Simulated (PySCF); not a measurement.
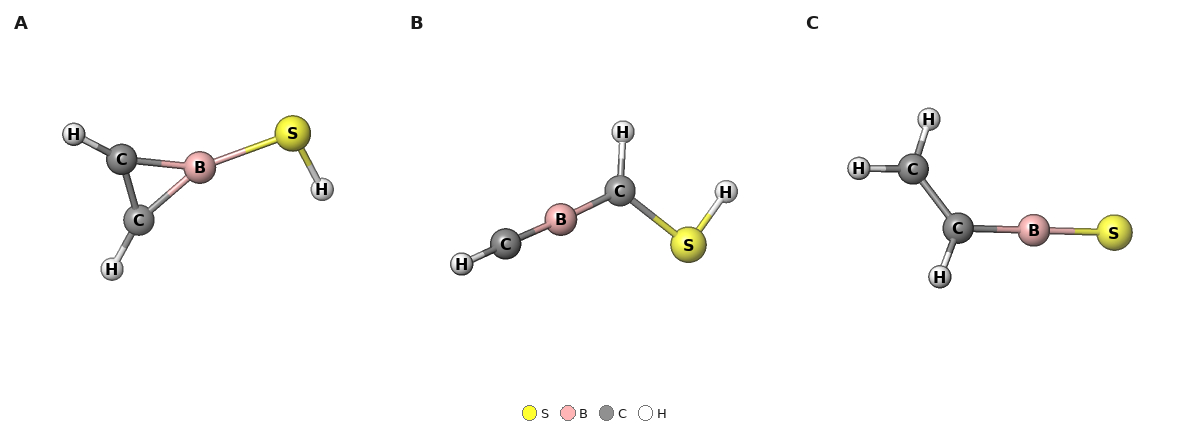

3 stationary structures of one formula. Geometries: PBE0-D4/def2-TZVP. Electronic energies: PBE0-D4/def2-TZVPP (PySCF 2.14.0), without zero-point energy. No frequency run is at hand to confirm each as a minimum. Each is one conformer, not always the lowest.

**Rank them by energy, lowest first.**

C is lowest (Cs); A lies 82.1 kJ/mol above it (Cs), B lies 379.9 kJ/mol above it (Cs).

Cost: 3 timed runs behind this (PBE0-D4/def2-TZVPP; inputs of 7 atoms) took 16 to 21 s of wall time each, on 2 threads of Arm Neoverse V1. The hosts were shared, so the times are rough.
